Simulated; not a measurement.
# GeClF: geometry relaxation

System: GeClF.
Method: r2SCAN/def2-SVP, RKS.

Figures and captions count atoms from 1; the log counts them from 0 in places.

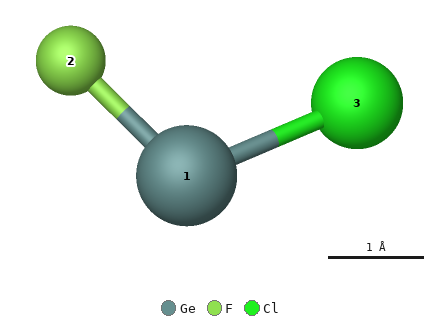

The input geometry (ball-and-stick view, seen at a tilt; atoms are numbered from 1 in the order of the input). Sticks mark near contacts. Bond lengths as drawn: Cl–Ge 2.13 Å and F–Ge 1.73 Å.

**The input**
```yaml
basis:
  gaussian:
    orbitals: def2-SVP
crystal:
  periodic: [false, false, false]
  atoms:
    - {symbol: Ge, position_ang: [-0.063200, 0.127200, -0.853400]}
    - {symbol: F, position_ang: [-1.722100, -0.343000, -0.913400]}
    - {symbol: Cl, position_ang: [0.017500, 2.230100, -0.539000]}
magnetization:
  spin_polarized: false
relax: {}
hamiltonian:
  xc: {name: r2SCAN}
```

Run as:
```bash
dft run in.yaml --threads 1 --pin off --max-ram 3480MiB --events-out events.jsonl --progress --plain --runs-dir runs
```

**The program's output**
```
The last accepted step is kept in runs//last_step.txt (removed where the run ends without a failure and the disk answers)
Functional definition: r2SCAN
  name "r2SCAN"
  parameter k0 = 0.174
  parameter k1 = 0.065
  parameter a1 = 4.9479
  exchange = r2scan_x(k0 = k0, k1 = k1, a1 = a1)
  correlation = r2scan_c
694 factors; their error is unknown
mean field evaluation 1: about -71742.4029 eV, gradient 3.6e1 eV
mean field evaluation 2: about -71722.2337 eV, gradient 1.1e2 eV
mean field evaluation 4: about -71744.3619 eV, gradient 6.8e0 eV
mean field evaluation 8: about -71744.4266 eV, gradient 6.1e-2 eV
mean field evaluation 16: about -71744.4266 eV, gradient 3.5e-5 eV
mean field -71744.42657166 eV, -2636.5590463897 hartree, gradient 3.5e-5 eV, S^2 0.000000; 0 other end points of the search recorded, 0 dependent functions left out
the calculation of the forces begins
reference -71744.42657836 eV, -2636.5590466357 hartree; 29, 29 occupied and 35, 35 virtual orbitals, 694 factors
relax step   1: F+E_penalty+E_count = -71744.42657166 eV  Δ(F+E_penalty+E_count) = +0.000e0 eV  max|allowed force component| = 1.403e0 eV/Å  Δτ_max = 0.0000 Å  (27 SCF iters, accepted)
these checks for a lower state are left out or cut short: starts, cluster_reference, orbital_swaps, neighbouring_geometries, increment
694 factors; their error is unknown
mean field -71744.47859910 eV, -2636.5609583628 hartree, gradient 7.1e-5 eV, S^2 0.000000; 0 other end points of the search recorded, 0 dependent functions left out
the calculation of the forces begins
reference -71744.47860567 eV, -2636.5609586042 hartree; 29, 29 occupied and 35, 35 virtual orbitals, 694 factors
relax step   2: F+E_penalty+E_count = -71744.47859910 eV  Δ(F+E_penalty+E_count) = -5.203e-2 eV  max|allowed force component| = 8.994e-1 eV/Å  Δτ_max = 0.1893 Å  (32 SCF iters, accepted)
these checks for a lower state are left out or cut short: starts, cluster_reference, orbital_swaps, neighbouring_geometries, increment
694 factors; their error is unknown
mean field -71744.54582205 eV, -2636.5634287604 hartree, gradient 8.3e-5 eV, S^2 0.000000; 0 other end points of the search recorded, 0 dependent functions left out
the calculation of the forces begins
reference -71744.54582866 eV, -2636.5634290036 hartree; 29, 29 occupied and 35, 35 virtual orbitals, 694 factors
relax step   3: F+E_penalty+E_count = -71744.54582205 eV  Δ(F+E_penalty+E_count) = -6.722e-2 eV  max|allowed force component| = 1.998e-1 eV/Å  Δτ_max = 0.1055 Å  (32 SCF iters, accepted)
these checks for a lower state are left out or cut short: starts, cluster_reference, orbital_swaps, neighbouring_geometries, increment
694 factors; their error is unknown
mean field evaluation 32: about -71744.5972 eV, gradient 7.2e-4 eV
mean field -71744.54659216 eV, -2636.5634570615 hartree, gradient 8.2e-5 eV, S^2 0.000000; 0 other end points of the search recorded, 0 dependent functions left out
the calculation of the forces begins
reference -71744.54659878 eV, -2636.5634573048 hartree; 29, 29 occupied and 35, 35 virtual orbitals, 694 factors
relax step   4: F+E_penalty+E_count = -71744.54659216 eV  Δ(F+E_penalty+E_count) = -7.701e-4 eV  max|allowed force component| = 1.158e-1 eV/Å  Δτ_max = 0.0063 Å  (27 SCF iters, accepted)
these checks for a lower state are left out or cut short: starts, cluster_reference, orbital_swaps, neighbouring_geometries, increment
694 factors; their error is unknown
mean field -71744.54716464 eV, -2636.5634780999 hartree, gradient 8.1e-5 eV, S^2 0.000000; 0 other end points of the search recorded, 0 dependent functions left out
the calculation of the forces begins
reference -71744.54717127 eV, -2636.5634783433 hartree; 29, 29 occupied and 35, 35 virtual orbitals, 694 factors
relax step   5: F+E_penalty+E_count = -71744.54716464 eV  Δ(F+E_penalty+E_count) = -5.725e-4 eV  max|allowed force component| = 1.834e-2 eV/Å  Δτ_max = 0.0048 Å  (28 SCF iters, accepted)
these checks for a lower state are left out or cut short: starts, cluster_reference, orbital_swaps, neighbouring_geometries, increment
694 factors; their error is unknown
mean field -71744.54717163 eV, -2636.5634783568 hartree, gradient 2.5e-5 eV, S^2 0.000000; 0 other end points of the search recorded, 0 dependent functions left out
the calculation of the forces begins
reference -71744.54717826 eV, -2636.5634786002 hartree; 29, 29 occupied and 35, 35 virtual orbitals, 694 factors
relax step   6: F+E_penalty+E_count = -71744.54717163 eV  Δ(F+E_penalty+E_count) = -6.990e-6 eV  max|allowed force component| = 4.238e-4 eV/Å  Δτ_max = 0.0005 Å  (21 SCF iters, accepted)
694 factors; their error is unknown
mean field evaluation 64: about -71744.5472 eV, gradient 3.7e-5 eV
```

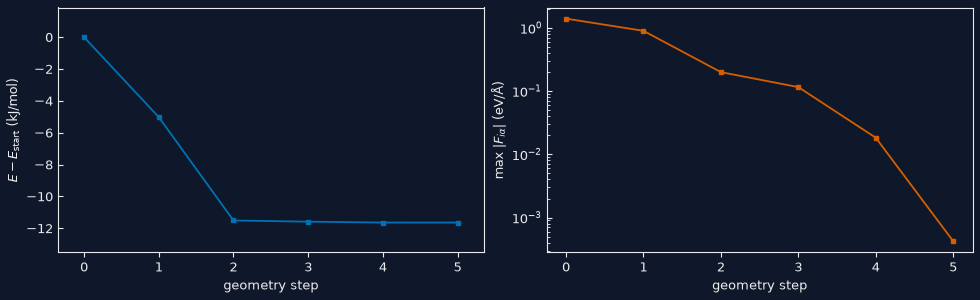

Progress of the relaxation, step by step (the first geometry is step 0 here and step 1 in the log).

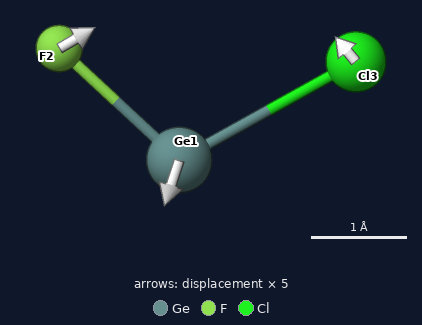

The starting structure with the displacements as white arrows, magnified 5 times (ball-and-stick view, seen on its broad side). The two geometries are laid on each other by the best rigid fit. Ge1 moves most after the best rigid fit: 0.10 Å. Largest moves by element: Ge 0.10 Å, F 0.09 Å, Cl 0.07 Å. Among the contacts that change: Ge1–Cl3 2.128 → 2.196 Å, Ge1–F2 1.725 → 1.752 Å. Among the angles that change: F2–Ge1–Cl3 108.1° → 98.6°. Over 5 geometry steps the energy falls by 11.6 kJ/mol. The largest force component goes from 1.4 to 0.00042 eV/Å. (Atoms are counted from 1 in the order of the input.)

```
mean field -71744.54717163 eV, -2636.5634783568 hartree, gradient 2.5e-5 eV, S^2 0.000000; 1 other end points of the search recorded, 0 dependent functions left out
the calculation of the forces begins
reference -71744.54717826 eV, -2636.5634786002 hartree; 29, 29 occupied and 35, 35 virtual orbitals, 694 factors
Total energy: -71744.54717826 eV, -2636.5634786002 hartree
Atom 0 at     0.004851     0.049206    -0.865507 Å, force     0.000377    -0.000423    -0.000066 eV/Å
Atom 1 at    -1.720471    -0.254646    -0.900179 Å, force    -0.000321    -0.000001     0.000002 eV/Å
Atom 2 at    -0.052180     2.219740    -0.540114 Å, force    -0.000056     0.000424     0.000064 eV/Å
Dipole moment:     0.332234    -0.276617    -0.043508 e Å
```

**Trajectory as extended XYZ (Å, eV, eV/Å), 6 frames, from step=1 to step=6**
```
3
Properties=species:S:1:pos:R:3:forces:R:3 step=1 energy=-71744.42657
Ge   -0.0632    0.1272   -0.8534    1.3290  -1.4033  -0.2185
F    -1.7221   -0.3430   -0.9134   -0.9777   0.2255   0.0399
Cl    0.0175    2.2301   -0.5390   -0.3513   1.1778   0.1786
3
Properties=species:S:1:pos:R:3:forces:R:3 step=2 energy=-71744.47860
Ge    0.0600   -0.0031   -0.8737   -0.8994   0.5631   0.0900
F    -1.7052   -0.1565   -0.8856    0.4775  -0.4691  -0.0732
Cl   -0.1226    2.1739   -0.5465    0.4219  -0.0940  -0.0167
3
Properties=species:S:1:pos:R:3:forces:R:3 step=3 energy=-71744.54582
Ge    0.0044    0.0571   -0.8643   -0.0807  -0.1998  -0.0294
F    -1.7236   -0.2593   -0.9009    0.1055   0.0456   0.0062
Cl   -0.0487    2.2165   -0.5406   -0.0248   0.1543   0.0233
3
Properties=species:S:1:pos:R:3:forces:R:3 step=4 energy=-71744.54659
Ge    0.0072    0.0523   -0.8651   -0.0908  -0.1158  -0.0168
F    -1.7218   -0.2532   -0.9000    0.0910   0.0128   0.0013
Cl   -0.0532    2.2152   -0.5408   -0.0002   0.1031   0.0154
3
Properties=species:S:1:pos:R:3:forces:R:3 step=5 energy=-71744.54716
Ge    0.0051    0.0494   -0.8655   -0.0177  -0.0049  -0.0006
F    -1.7209   -0.2550   -0.9002    0.0183   0.0040   0.0005
Cl   -0.0520    2.2199   -0.5401   -0.0007   0.0009   0.0001
3
Properties=species:S:1:pos:R:3:forces:R:3 step=6 energy=-71744.54717
Ge    0.0049    0.0492   -0.8655    0.0004  -0.0004  -0.0001
F    -1.7205   -0.2546   -0.9002   -0.0003   0.0000   0.0000
Cl   -0.0522    2.2197   -0.5401   -0.0001   0.0004   0.0001
```

**Key numbers**

- outcome: converged
- total energy: −2636.563479 hartree
- basis functions: 64
- largest force: 0.001 eV/Å
- SCF solution under orbital rotations: stable
- dipole moment: 2.09 D
- hardware: 1 thread of Arm Neoverse V1, 24 GiB of memory available, shared host
- wall time: 22 s
- peak memory: 0.12 GiB
